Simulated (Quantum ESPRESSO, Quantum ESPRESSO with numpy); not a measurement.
# NaMgBr3 (invented, perovskite type): band edges, effective masses and transport, part 5 of 5

How do electrons and holes move in NaMgBr3 (invented, perovskite type)? Find the band edges, their curvature and the transport coefficients against doping.

Quantum ESPRESSO 7.5; DFT PBE, scalar-relativistic, plane waves, GBRV ultrasoft pseudopotentials.

So far, gap on the ground-state mesh (eV): step 2 (a first look on a coarse mesh) 2.64; step 3 (relaxing cell and atoms, occupations fixed, SCF threshold …) 2.74. The relaxed cell has a = 5.311 Å (conventional setting).

**7. Curvature at the band edges**

The curvature is taken from levels at small steps around each extremum, in 13 directions and at two step lengths.

The input, bands.in:

```
&control
  verbosity = 'high'
   calculation = 'bands'
   prefix = 'x'
   outdir = './tmp'
   pseudo_dir = './pseudo'
/
&system
  nbnd = 31
   ibrav = 0
   nat = 5
   ntyp = 3
   ecutwfc = 45.0
   ecutrho = 270.0
   occupations = 'fixed'
/
&electrons
  diago_full_acc = .true.
  diago_thr_init = 1.0d-9
   conv_thr = 1.0d-12
   mixing_beta = 0.7
   electron_maxstep = 100
/
ATOMIC_SPECIES
 Na     22.9898  Na.upf
 Mg     24.3050  Mg.upf
 Br     79.9040  Br.upf
CELL_PARAMETERS angstrom
     5.311130899    0.000000000    0.000000000
     0.000000000    5.311130899    0.000000000
     0.000000000    0.000000000    5.311130899
ATOMIC_POSITIONS crystal
 Na     0.000000000   0.000000000   0.000000000
 Mg     0.500000000   0.500000000   0.500000000
 Br     0.500000000   0.500000000   0.000000000
 Br     0.500000000   0.000000000   0.500000000
 Br     0.000000000   0.500000000   0.500000000
K_POINTS crystal
 159
   0.000000000  0.000000000  0.000000000 1
   0.006762342  0.000000000  0.000000000 1
   0.000000000  0.006762342  0.000000000 1
   0.000000000  0.000000000  0.006762342 1
   0.004781698  0.004781698  0.000000000 1
   0.004781698 -0.004781698  0.000000000 1
   0.004781698  0.000000000  0.004781698 1
   0.004781698  0.000000000 -0.004781698 1
      [... 151 more points cut here ...]
```

Launch:

```bash
$ OMP_NUM_THREADS=1 mpirun -n 4 pw.x -nk 4 -in bands.in > bands.out
```

The program printed:

```text
[banner, memory and clock lines left out]
Program PWSCF v.7.5

     Atomic positions and unit cell read from directory:
     ./tmp/x.save/

     Message from routine setup:
     using ibrav=0 with symmetry is DISCOURAGED, use correct ibrav instead

     G-vector sticks info

     bravais-lattice index     =            0
     lattice parameter (alat)  =      10.0366  a.u.
     unit-cell volume          =    1011.0150 (a.u.)^3
     number of atoms/cell      =            5
     number of atomic types    =            3
     number of electrons       =        40.00
     number of Kohn-Sham states=           31
     kinetic-energy cutoff     =      45.0000  Ry
     charge density cutoff     =     270.0000  Ry
     Exchange-correlation=  SLA  PW   PBX  PBC
                           (   1   4   3   4   0   0   0)

     celldm(1)=  10.036583  celldm(2)=   0.000000  celldm(3)=   0.000000
     celldm(4)=   0.000000  celldm(5)=   0.000000  celldm(6)=   0.000000

     crystal axes: (cart. coord. in units of alat)
               a(1) = (   1.000000   0.000000   0.000000 )
               a(2) = (   0.000000   1.000000   0.000000 )
               a(3) = (   0.000000   0.000000   1.000000 )

     reciprocal axes: (cart. coord. in units 2 pi/alat)
               b(1) = (  1.000000  0.000000  0.000000 )
               b(2) = (  0.000000  1.000000  0.000000 )
               b(3) = (  0.000000  0.000000  1.000000 )

     PseudoPot. # 1 for Na read from file:
     ./pseudo/Na.upf
     Pseudo is Ultrasoft, Zval =  9.0
     Using radial grid of  819 points,  5 beta functions with:
                l(1) =   0
                l(2) =   0
                l(3) =   1
                l(4) =   1
                l(5) =   2
     Q(r) pseudized with  8 coefficients,  rinner =    1.250   1.250   1.250
                                                       1.250   1.250

     PseudoPot. # 2 for Mg read from file:
     ./pseudo/Mg.upf
     Pseudo is Ultrasoft, Zval = 10.0
     Using radial grid of  821 points,  7 beta functions with:
                l(1) =   0
                l(2) =   0
                l(3) =   0
                l(4) =   1
                l(5) =   1
                l(6) =   2
                l(7) =   2
     Q(r) pseudized with  8 coefficients,  rinner =    1.200   1.200   1.200
                                                       1.200   1.200

     PseudoPot. # 3 for Br read from file:
     ./pseudo/Br.upf
     Pseudo is Ultrasoft + core correction, Zval =  7.0
     Using radial grid of  879 points,  6 beta functions with:
                l(1) =   0
                l(2) =   0
                l(3) =   1
                l(4) =   1
                l(5) =   2
                l(6) =   2
     Q(r) pseudized with  8 coefficients,  rinner =    1.100   1.100   1.100
                                                       1.100   1.100

     atomic species   valence    mass     pseudopotential
     Na                9.00    22.98980     Na( 1.00)
     Mg               10.00    24.30500     Mg( 1.00)
     Br                7.00    79.90400     Br( 1.00)

     48 Sym. Ops., with inversion, found

   Cartesian axes

     site n.     atom                  positions (alat units)
         1        Na     tau(   1) = (   0.0000000   0.0000000   0.0000000  )
         2        Mg     tau(   2) = (   0.5000000   0.5000000   0.5000000  )
         3        Br     tau(   3) = (   0.5000000   0.5000000   0.0000000  )
         4        Br     tau(   4) = (   0.5000000   0.0000000   0.5000000  )
         5        Br     tau(   5) = (   0.0000000   0.5000000   0.5000000  )

   Crystallographic axes

     site n.     atom                  positions (cryst. coord.)
         1        Na     tau(   1) = (  0.0000000  0.0000000  0.0000000  )
         2        Mg     tau(   2) = (  0.5000000  0.5000000  0.5000000  )
         3        Br     tau(   3) = (  0.5000000  0.5000000  0.0000000  )
         4        Br     tau(   4) = (  0.5000000  0.0000000  0.5000000  )
         5        Br     tau(   5) = (  0.0000000  0.5000000  0.5000000  )

     number of k points=   159
                       cart. coord. in units 2pi/alat
        k(    1) = (   0.0000000   0.0000000   0.0000000), wk =   0.0125786
        k(    2) = (   0.0067623   0.0000000   0.0000000), wk =   0.0125786
        k(    3) = (   0.0000000   0.0067623   0.0000000), wk =   0.0125786
        k(    4) = (   0.0000000   0.0000000   0.0067623), wk =   0.0125786
        k(    5) = (   0.0047817   0.0047817   0.0000000), wk =   0.0125786
        k(    6) = (   0.0047817  -0.0047817   0.0000000), wk =   0.0125786
        [...]

                       cryst. coord.
        k(    1) = (   0.0000000   0.0000000   0.0000000), wk =   0.0125786
        k(    2) = (   0.0067623   0.0000000   0.0000000), wk =   0.0125786
        k(    3) = (   0.0000000   0.0067623   0.0000000), wk =   0.0125786
        k(    4) = (   0.0000000   0.0000000   0.0067623), wk =   0.0125786
        k(    5) = (   0.0047817   0.0047817   0.0000000), wk =   0.0125786
        k(    6) = (   0.0047817  -0.0047817   0.0000000), wk =   0.0125786
        [...]

     Dense  grid:    75445 G-vectors     FFT dimensions: (  54,  54,  54)

     Smooth grid:    41347 G-vectors     FFT dimensions: (  45,  45,  45)

     Dynamical RAM for                 wfc:       2.44 MB

     Dynamical RAM for     wfc (w. buffer):       2.44 MB

     Dynamical RAM for           str. fact:       3.45 MB

     Dynamical RAM for           local pot:       0.00 MB

     Dynamical RAM for          nlocal pot:       6.76 MB

     Dynamical RAM for                qrad:       5.28 MB

     Dynamical RAM for          rho,v,vnew:       7.06 MB

     Dynamical RAM for           G-vectors:       4.63 MB

     Dynamical RAM for          h,s,v(r/c):       0.18 MB

     Dynamical RAM for          <psi|beta>:       0.04 MB

     Dynamical RAM for                 psi:       4.88 MB

     Dynamical RAM for                hpsi:       4.88 MB

     Dynamical RAM for                spsi:       4.88 MB

     Dynamical RAM for      wfcinit/wfcrot:       4.90 MB

     Dynamical RAM for           addusdens:      60.72 MB

     The potential is recalculated from file :
     ./tmp/x.save/charge-density

     Starting wfcs are   22 randomized atomic wfcs +    9 random wfcs

     Band Structure Calculation
     Davidson diagonalization with overlap

     Computing kpt #:     1  of    40 on this pool

     Computing kpt #:     2  of    40 on this pool

     Computing kpt #:     3  of    40 on this pool

     Computing kpt #:     4  of    40 on this pool

     Computing kpt #:     5  of    40 on this pool

     Computing kpt #:     6  of    40 on this pool
     c_bands:  1 eigenvalues not converged

     Computing kpt #:     7  of    40 on this pool

     Computing kpt #:     8  of    40 on this pool
     c_bands:  1 eigenvalues not converged

     Computing kpt #:     9  of    40 on this pool
     c_bands:  1 eigenvalues not converged

     Computing kpt #:    10  of    40 on this pool
     c_bands:  1 eigenvalues not converged

     Computing kpt #:    11  of    40 on this pool

     Computing kpt #:    12  of    40 on this pool

     Computing kpt #:    13  of    40 on this pool

     Computing kpt #:    14  of    40 on this pool

     Computing kpt #:    15  of    40 on this pool

     Computing kpt #:    16  of    40 on this pool

[...]
c_bands:  1 eigenvalues not converged

[...]
c_bands:  1 eigenvalues not converged

[...]
c_bands:  1 eigenvalues not converged

[...]
Computing kpt #:    33  of    40 on this pool

     Computing kpt #:    34  of    40 on this pool

     Computing kpt #:    35  of    40 on this pool

     Computing kpt #:    36  of    40 on this pool

     Computing kpt #:    37  of    40 on this pool

     Computing kpt #:    38  of    40 on this pool

     Computing kpt #:    39  of    40 on this pool

     Computing kpt #:    40  of    40 on this pool

     ethr =  1.00E-09,  avg # of iterations = 67.9

     End of band structure calculation

          k = 0.0000 0.0000 0.0000 (  5137 PWs)   bands (ev):

   -73.1657 -49.7445 -39.9291 -39.9291 -39.9291 -21.6438 -21.6438 -21.6438
   -11.9337 -11.1797 -11.1797  -1.2288  -1.2288  -1.2288   1.0765   1.0765
     1.0765   1.3437   1.3437   1.3437   4.6162   5.0798   8.9198   8.9198
     8.9198   8.9254   8.9254  11.3746  11.3746  11.3746  13.5030

          k = 0.0068 0.0000 0.0000 (  5137 PWs)   bands (ev):

   -73.1657 -49.7445 -39.9291 -39.9291 -39.9291 -21.6438 -21.6438 -21.6438
   -11.9336 -11.1798 -11.1797  -1.2287  -1.2287  -1.2287   1.0763   1.0763
     1.0764   1.3430   1.3436   1.3436   4.6172   5.0803   8.9199   8.9202
     8.9202   8.9253   8.9260  11.3741  11.3742  11.3742  13.5017

          k = 0.0000 0.0068 0.0000 (  5137 PWs)   bands (ev):

   -73.1657 -49.7445 -39.9291 -39.9291 -39.9291 -21.6438 -21.6438 -21.6438
   -11.9336 -11.1798 -11.1797  -1.2287  -1.2287  -1.2287   1.0763   1.0763
     1.0764   1.3430   1.3436   1.3436   4.6172   5.0803   8.9199   8.9202
     8.9202   8.9253   8.9260  11.3741  11.3742  11.3742  13.5017

          k = 0.0000 0.0000 0.0068 (  5137 PWs)   bands (ev):

   -73.1657 -49.7445 -39.9291 -39.9291 -39.9291 -21.6438 -21.6438 -21.6438
   -11.9336 -11.1798 -11.1797  -1.2287  -1.2287  -1.2287   1.0763   1.0763
     1.0764   1.3430   1.3436   1.3436   4.6172   5.0803   8.9199   8.9202
     8.9202   8.9253   8.9260  11.3741  11.3742  11.3742  13.5017

     [... levels at further points cut ...]
          k = 0.0146-0.0146-0.0146 (  5155 PWs)   bands (ev):

   -73.1657 -49.7445 -39.9291 -39.9291 -39.9291 -21.6438 -21.6438 -21.6438
   -11.9327 -11.1802 -11.1802  -1.2317  -1.2253  -1.2253   1.0734   1.0734
     1.0779   1.3323   1.3428   1.3428   4.6292   5.0870   8.9219   8.9253
     8.9253   8.9295   8.9295  11.3541  11.3763  11.3763  13.4966

     XML data file, pseudopotentials, collected wavefunctions
```

Wall time 68 s (4 MPI ranks of Intel Xeon Platinum 8488C (Sapphire Rapids), shared host); peak memory 0.13 GiB.

This step gave:

```
gap                             : 2.744 eV
least direct gap at the extrema : 3.272 eV
```

Principal masses from central differences at 0.008 and 0.03 1/Å; none where several bands meet, where no mass tensor could be fitted or where the gap at the point is too small for a parabola; 0.04 and 0.08 1/Å away from Γ, extrapolated to zero step, since the plane-wave count jumps with k. Band extrema:

```tsv
band	point	k1	k2	k3	valleys in the zone	degeneracy	E - E_VBM (eV)	direct gap there (eV)	m1 (m_e)	m2 (m_e)	m3 (m_e)	DOS mass of one valley (m_e)	conductivity mass (m_e)	non-parabolicity (1/eV)
conduction	Γ	0	0	0	1	1	2.744	3.272	0.264	0.264	0.264	0.264	0.264	-
valence	R	0.5	0.5	0.5	1	3	0	3.886	-	-	-	-	-	-
valence	Γ	0	0	0	1	3	-0.5283	3.272	-	-	-	-	-	-
```

Cartesian directions of the cell. Directional masses, by row:

```tsv
band	point	branch from the edge	offset from the edge (eV)	m along 100 (m_e)	m along 010 (m_e)	m along 001 (m_e)	m along 110 (m_e)	m along 101 (m_e)	m along 011 (m_e)	m along 111 (m_e)
conduction	Γ	1	0	0.264	0.264	0.264	0.264	0.264	0.264	0.264
valence	R	1	0	45.3	45.3	45.3	2.29	2.29	2.29	1.74
valence	R	2	0	0.723	0.723	0.723	1.03	1.03	1.03	0.903
valence	R	3	0	0.723	0.723	0.723	0.723	0.723	0.723	0.903
valence	Γ	1	0	1.92	1.92	1.92	7.38	7.38	7.38	3.85
valence	Γ	2	0	1.92	1.92	1.92	1.91	1.91	1.91	3.85
valence	Γ	3	0	0.353	0.353	0.353	0.31	0.31	0.31	0.298
```

Band alignment, in eV, zero at the valence-band maximum:

```tsv
	energy (eV)
conduction Γ	2.74
valence R	0.00
valence R	0.00
valence R	0.00
valence Γ	-0.53
valence Γ	-0.53
valence Γ	-0.53
```

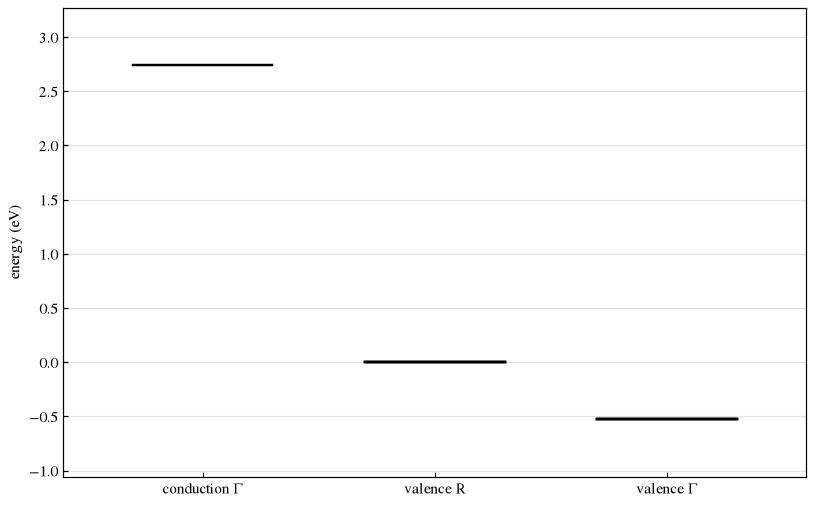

Band alignment.

The refined gap is 2.744 eV, within a few meV of the value on the ground-state mesh. The valence top is threefold here, which spin–orbit coupling would split.

**8. Transport from the interpolated bands**

Boltzmann transport with one relaxation time: doping only moves the chemical potential, and τ drops out of the Seebeck and Hall coefficients.

This step: DFT PBE, scalar-relativistic, plane waves, GBRV ultrasoft pseudopotentials (Quantum ESPRESSO with numpy post-processing).

Numbers from this step:

| Property | Result |
| --- | --- |
| hole density-of-states mass at 300 K | 6.43 m_e, all valleys |
| electron density-of-states mass at 300 K | 0.264 m_e, all valleys; rough where light |
| gap used | 2.744 eV |

Rigid bands, constant relaxation time; rows that the mesh does not resolve are left out; x, y and z agree. Transport, by row, the first 40 of 48 rows:

```tsv
T (K)	doping (cm^-3, + holes)	mu - E_VBM (eV)	S x (uV/K)	sigma/tau x (1/(Ω m s))	kappa_e/tau x (W/(m K s))	S² sigma/tau x (W/(m K² s))	R_H, B along z (cm³/C)	Lorenz number (1e-8 V²/K²)	conductivity mass (m_e)	minority/majority carriers	mean S with tau ~ 1/DOS (uV/K)
300	-1.00e21	3.551	-18.6	6.12e19	4.46e14	2.11e10	-0.00623	2.43	0.461	9.00e-61	-6.9
300	-3.00e20	3.24	-27.9	2.22e19	1.66e14	1.73e10	-0.0208	2.5	0.381	5.00e-55	12.2
300	-1.00e20	3.012	-39.2	8.68e18	6.18e13	1.33e10	-0.0625	2.37	0.325	1.00e-50	-16.9
300	-3.00e19	2.868	-81.1	2.88e18	1.91e13	1.89e10	-0.208	2.21	0.294	9.20e-48	-54.3
300	-1.00e19	2.797	-143.9	1.00e18	6.10e12	2.08e10	-0.624	2.02	0.281	4.30e-46	-103.9
300	-3.00e18	2.749	-232.8	3.06e17	1.77e12	1.66e10	-2.09	1.92	0.276	9.10e-45	-187
300	-1.00e18	2.715	-322.4	1.03e17	5.80e11	1.07e10	-6.26	1.88	0.274	1.00e-43	-275.3
300	-1.00e17	2.653	-518.5	1.03e16	5.76e10	2.77e9	-62.6	1.86	0.273	1.10e-41	-470.7
300	1.00e17	0.215	902.9	1.90e15	8.41e9	1.55e9	51.3	1.47	1.48	1.10e-41	888.3
300	1.00e18	0.1555	704.5	1.90e16	8.41e10	9.45e9	5.13	1.47	1.48	1.10e-43	689.9
300	3.00e18	0.127	609.8	5.71e16	2.52e11	2.12e10	1.71	1.47	1.48	1.20e-44	595.3
300	1.00e19	0.0957	506.1	1.90e17	8.42e11	4.87e10	0.513	1.48	1.48	1.10e-45	491.6
300	3.00e19	0.0668	411.5	5.70e17	2.54e12	9.66e10	0.171	1.48	1.48	1.20e-46	397.3
300	1.00e20	0.0338	308.1	1.89e18	8.57e12	1.80e11	0.0512	1.51	1.49	1.00e-47	294.7
300	3.00e20	1.00e-4	214.7	5.62e18	2.66e13	2.59e11	0.0171	1.58	1.5	9.00e-49	203.1
300	1.00e21	-0.051	117.8	1.80e19	9.75e13	2.49e11	0.00513	1.81	1.57	3.80e-50	109.9
600	-1.00e21	3.546	-36.4	6.09e19	8.74e14	8.05e10	-0.00624	2.39	0.463	1.60e-30	-13.9
600	-3.00e20	3.226	-54.9	2.20e19	3.32e14	6.63e10	-0.0209	2.52	0.384	2.50e-27	3.2
600	-1.00e20	3.002	-78.9	8.52e18	1.17e14	5.31e10	-0.0627	2.29	0.331	5.90e-25	-37.7
600	-3.00e19	2.848	-144	2.78e18	3.41e13	5.78e10	-0.209	2.04	0.304	3.80e-23	-101.1
600	-1.00e19	2.76	-223.8	9.58e17	1.11e13	4.80e10	-0.627	1.92	0.294	6.20e-22	-176
600	-3.00e18	2.687	-321.7	2.91e17	3.27e12	3.01e10	-2.09	1.87	0.29	8.60e-21	-271.3
600	-1.00e18	2.626	-414.6	9.74e16	1.08e12	1.67e10	-6.27	1.86	0.289	8.30e-20	-363.4
600	-1.00e17	2.506	-612.2	9.75e15	1.08e11	3.66e9	-62.7	1.85	0.289	8.60e-18	-560.7
600	1.00e17	0.4738	967.2	1.76e15	1.52e10	1.65e9	50.4	1.44	1.6	8.60e-18	954.3
600	1.00e18	0.3547	768.7	1.76e16	1.52e11	1.04e10	5.04	1.44	1.6	8.60e-20	755.8
600	3.00e18	0.2978	674.1	5.28e16	4.56e11	2.40e10	1.68	1.44	1.6	9.50e-21	661.2
600	1.00e19	0.2354	570.3	1.76e17	1.52e12	5.72e10	0.504	1.44	1.6	8.50e-22	557.5
600	3.00e19	0.1782	475.7	5.27e17	4.57e12	1.19e11	0.168	1.45	1.6	9.40e-23	462.9
600	1.00e20	0.1143	372.1	1.75e18	1.53e13	2.43e11	0.0504	1.46	1.61	8.20e-24	359.4
600	3.00e20	0.0527	278	5.22e18	4.67e13	4.03e11	0.0167	1.49	1.62	8.30e-25	265.5
600	1.00e21	-0.0268	176.7	1.70e19	1.64e14	5.30e11	0.00496	1.61	1.66	5.40e-26	164.4
900	-1.00e21	3.538	-53.8	6.04e19	1.28e15	1.75e11	-0.00626	2.35	0.467	2.40e-20	-18.2
900	-3.00e20	3.206	-81.9	2.17e19	4.86e14	1.45e11	-0.021	2.49	0.39	5.70e-18	-10.1
900	-1.00e20	2.981	-118	8.28e18	1.71e14	1.15e11	-0.063	2.3	0.34	3.10e-16	-58.8
900	-3.00e19	2.815	-193.1	2.67e18	4.97e13	9.96e10	-0.21	2.07	0.317	9.00e-15	-137.4
900	-1.00e19	2.705	-278.3	9.13e17	1.62e13	7.07e10	-0.63	1.98	0.309	1.10e-13	-221.6
900	-3.00e18	2.603	-378.5	2.76e17	4.83e12	3.96e10	-2.1	1.94	0.306	1.40e-12	-321
900	-1.00e18	2.515	-472.1	9.24e16	1.61e12	2.06e10	-6.3	1.93	0.305	1.30e-11	-414.4
900	-1.00e17	2.335	-670.1	9.25e15	1.60e11	4.15e9	-63	1.93	0.305	1.30e-9	-612.3
```

Mean of the diagonal. The Seebeck coefficient by p-type doping:

```tsv
p-type doping (cm^-3)	300 K (μV/K)	600 K (μV/K)	900 K (μV/K)
1.0e17	903	967	1005
1.0e18	704	769	807
3.0e18	610	674	712
1.0e19	506	570	608
3.0e19	412	476	514
1.0e20	308	372	410
3.0e20	215	278	316
1.0e21	118	177	214
```

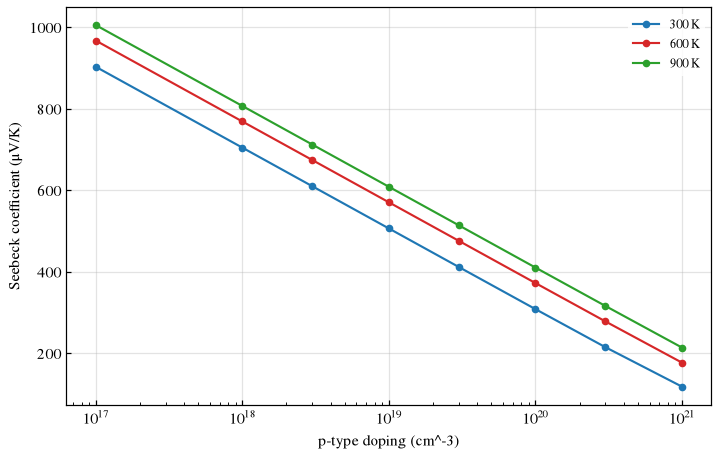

Seebeck coefficient against p-type doping.

The density of states has structure finer than the step of the table below, so its rows give means over 0.25 eV, whole bins alone (the curve runs from -1.5 to 4.24 eV). Peaks (eV: height): -1.220: 11.8, -0.540: 12.7.

Table of density of states by energy, zero at the valence-band maximum; means over each step:

```tsv
energy (eV)	density of states (states/eV/cell)
-1.25	7.24
-1.00	5.39
-0.75	8.25
-0.50	8.45
-0.25	4.01
0.00	1.50
0.25	0
0.50	0
0.75	0
1.00	0
1.25	0
1.50	0
1.75	0
2.00	0
2.25	0
2.50	0
2.75	0.0184
3.00	0.0892
3.25	0.216
3.50	0.411
3.75	0.581
4.00	0.930
```

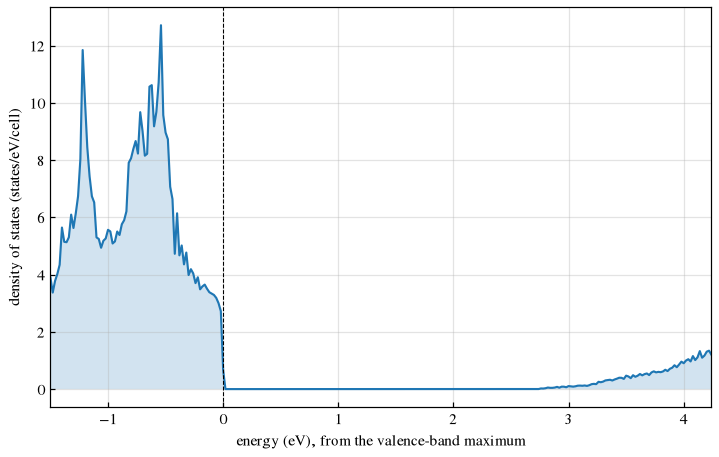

Density of states against energy.

Settings: bands on 10×10×10 points, 416 star functions (5 a point), sums on 70×70×70; no shift of the gap.

The thermal density-of-states mass of electrons, 0.26 mₑ, agrees with 0.26 mₑ from the curvature and the valley count.

**9. Outcome**

```
gap                                                      : 2.744 eV, indirect
valence-band maximum                                     : R
conduction-band minimum                                  : Γ
electron masses (mₑ)                                     : 0.264, 0.264, 0.264
hole masses along [100], from the top branch down (mₑ)   : 45.3, 0.723, 0.723
hole masses along [111], from the top branch down (mₑ)   : 1.74, 0.903, 0.903
Seebeck coefficient at 300 K, n-type 1e19 cm⁻³ (x, y, z) : -144, -144, -144 µV/K
Seebeck coefficient at 300 K, p-type 1e19 cm⁻³ (x, y, z) : 506, 506, 506 µV/K
```

NaMgBr3 (invented, perovskite type) has an indirect gap of 2.74 eV at this level, from R to Γ, with conductivity masses of 0.26 mₑ (from the curvature) for electrons and 1.5 mₑ (thermal average) for holes. The conduction valley is nearly isotropic. The valence top is 3-fold degenerate, so holes have several branches whose masses depend on direction. Spin–orbit coupling, left out here, would split a branch off, which lowers the hole density of states and the p-type Seebeck coefficient. At 1e20 cm⁻³ and 300 K the power factor over τ is larger for holes, by a factor of 14; equal relaxation times are assumed, which favours heavy bands. Between 1e17 and 1e18 cm⁻³ the Seebeck coefficient of holes falls by 198 µV/K, the (k/e) ln 10 = 198 µV/K a decade of a non-degenerate gas. At 300 K and 1e18 cm⁻³ the holes give a Lorenz number of 1.47e-8 V²/K², against 1.86e-8 for one parabolic band: bands that are flat along one direction or narrow against kT pull it down (1.49e-8 in two dimensions). Semilocal functionals usually give gaps that are too small, and light masses that are too light along with them. Spin–orbit coupling is left out, which can shift and split bands of the heavier elements. The structure was built on a prototype and is not known to exist; its stability against other structures was not tested. A zone-centre mode is imaginary: this structure is unstable and would distort.

[Launcher and loader lines and one remark on files are left out of these logs.]

[Logs are printed without paths, hosts, clocks, repeated set-up lines and the standing remarks that a program may print on its own settings, such as how far it seeks lower states.]

[Hosts, paths, dates, database ids (printed as entryN), source tags and the programs' standing remarks are cut or masked in the printed files.]
